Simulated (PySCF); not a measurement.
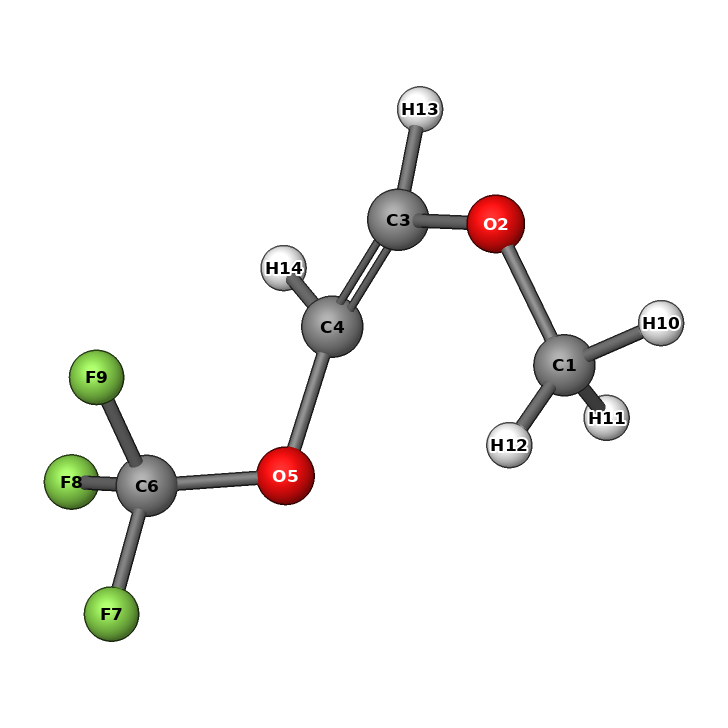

The questions are on isotropic NMR shieldings of the H atoms. Geometry: a frame of a GFN2-xTB molecular-dynamics simulation, not a minimum. Properties computed with GIAO PBE0/pcSseg-1 NMR shielding, non-relativistic, gas phase (PySCF 2.14.0).

Q: Which H atom is the most shielded (lowest chemical shift)?

A: H12 (28.07 ppm).

Q: Which H atom is the least shielded (highest chemical shift)?

A: H13 (24.29 ppm).

Q: How wide is the range of H shifts?

A: 3.78 ppm.

List the isotropic NMR shieldings of the H atoms.

| atom | σ (ppm) |
| --- | --- |
| H10 | 26.24 |
| H11 | 27.79 |
| H12 | 28.07 |
| H13 | 24.29 |
| H14 | 25.63 |

The PBE0/pcSseg-1 NMR shielding run behind this (14 atoms in its input) needed 65 s of wall time on one thread (processor not recorded).
